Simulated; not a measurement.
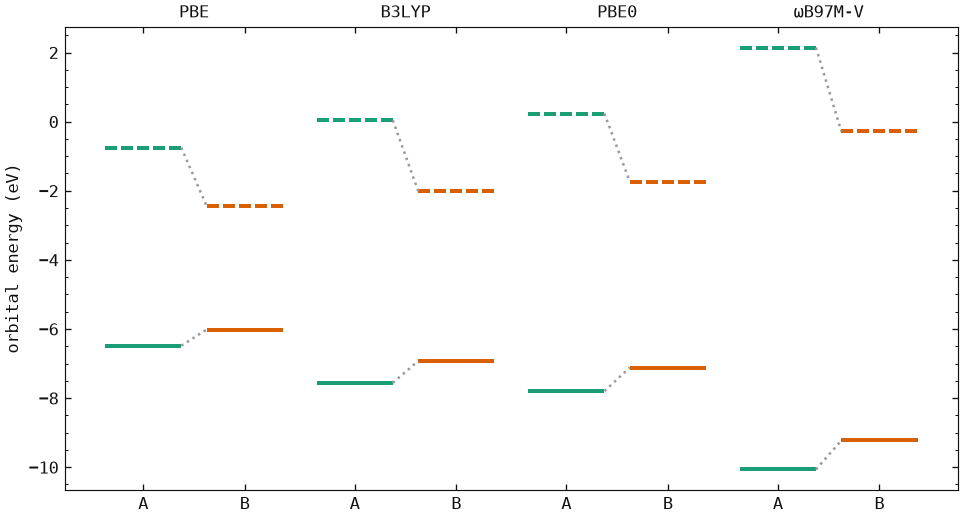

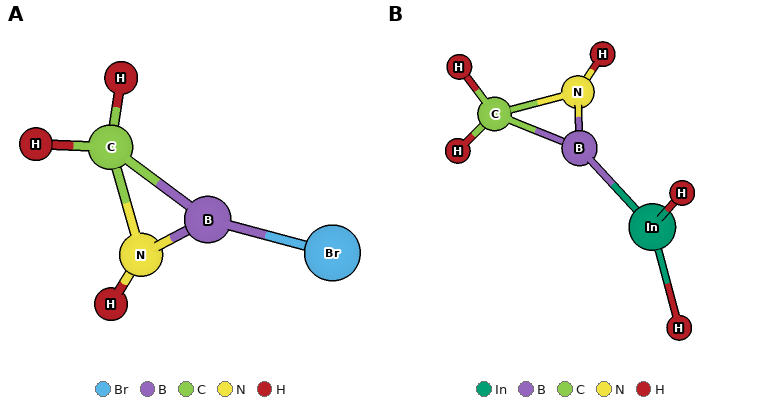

One change: A, CH₃BBrN (SMILES BrB1CN1), becomes B, CH₅BInN (SMILES [InH2][B]1CN1). Br on B is replaced by InH₂. HOMO (solid) and LUMO (dashed) computed in def2-TZVPP at PBE0-D4/def2-TZVP geometries, both minima by their frequencies, gas phase. Empty levels above zero depend strongly on the basis.

> What does the change do to HOMO and LUMO?

PBE: the HOMO rises by 0.47 eV, the LUMO falls by 1.69 eV, and the separation goes from 5.73 to 3.57 eV. B3LYP: the HOMO rises by 0.63 eV, the LUMO falls by 2.05 eV, and the separation goes from 7.60 to 4.91 eV. PBE0: the HOMO rises by 0.68 eV, the LUMO falls by 1.97 eV, and the separation goes from 8.03 to 5.38 eV. ωB97M-V: the HOMO rises by 0.84 eV, the LUMO falls by 2.43 eV, and the separation goes from 12.20 to 8.94 eV.

> Do the functionals agree on the effect?

They agree on the direction for both levels; the HOMO shift lies between 0.47 and 0.84 eV and the LUMO shift between −2.43 and −1.69 eV, while the separations themselves differ by up to 6.5 eV between functionals.

Note: core potentials past krypton; spin-orbit coupling is left out, and with In it can shift these values.
